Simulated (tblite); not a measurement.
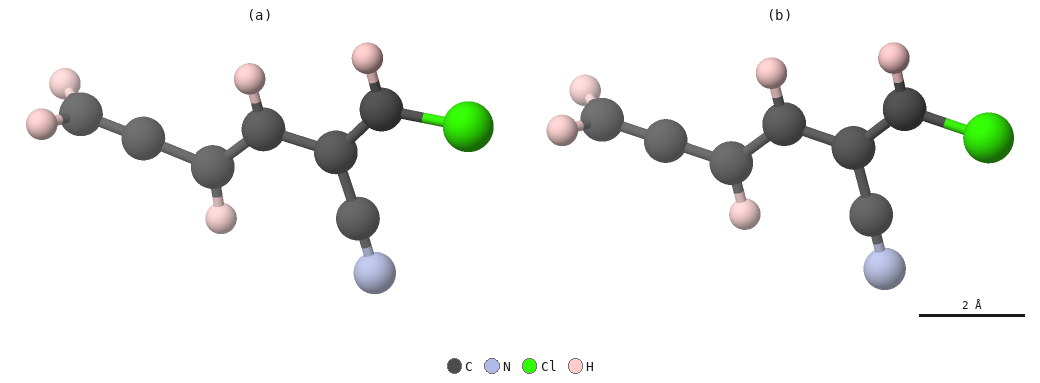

The structure of C$_{7}$H$_{5}$ClN (multiplicity 2) before (left) and after (right) a relaxation, at one scale.

The picture is a ball-and-stick view, seen at a tilt.

These are results of tblite, GFN2-xTB geometry optimisation, gas phase, not measurements. 

### What changed between the two?

Over 54 geometry steps the energy falls by 0.371 eV. The largest move after the best rigid fit is that of the Cl atom, 0.23 Å. By element the largest moves are Cl 0.23 Å, N 0.21 Å, C 0.15 Å, H 0.14 Å. Some distances before and after: C–C 1.436 → 1.327 Å, C–C 1.351 → 1.406 Å, C–C 1.461 → 1.406 Å, C–C 1.352 → 1.373 Å. Bond angles that change, for instance: C–C–H 123.7° → 117.9°, Cl–C–H 110.6° → 115.5°, C–C–C 119.4° → 123.9°. The run took 0.43 s on 1 thread of Arm Neoverse V1, with other jobs on the host.
